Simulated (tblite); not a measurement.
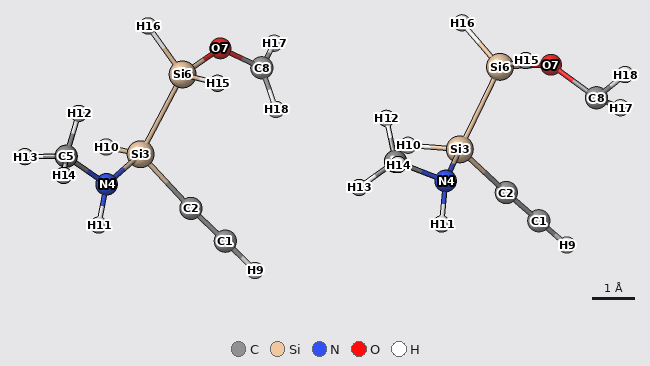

Two geometries of C₄H₁₀NOSi₂ (multiplicity 2), drawn at one scale. One is the start of a relaxation, the other its converged end. The picture is a ball-and-stick view, seen at a tilt.

These are results of GFN2-xTB geometry optimisation, gas phase (tblite), not measurements. 

Q: Which of the two is the end point?

A: The left one is the relaxed one. The largest move after the best rigid fit is that of H17, 1.76 Å. By element the largest moves are H 1.76 Å, C 1.03 Å, O 0.61 Å, Si 0.50 Å, N 0.48 Å. Among the contacts that change: Si6–O7 1.738 → 1.635 Å, O7–C8 1.417 → 1.332 Å, Si3–Si6 2.238 → 2.313 Å, Si3–N4 1.775 → 1.725 Å. Among the angles between lasting bonds that change: Si6–O7–C8 110.1° → 133.7°, H17–C8–H18 105.6° → 122.1°, Si3–N4–C5 113.5° → 123.9°. Among other motions, groups turn about Si3–Si6 by about 40°. After 208 geometry steps the energy has fallen by 24.1 kcal/mol.

Run time: the GFN2-xTB geometry optimisation behind this (18 atoms in its input) took 1.9 s of wall time on one thread of Arm Neoverse V1, with a peak memory of 0.18 GiB. The host was shared with other jobs.
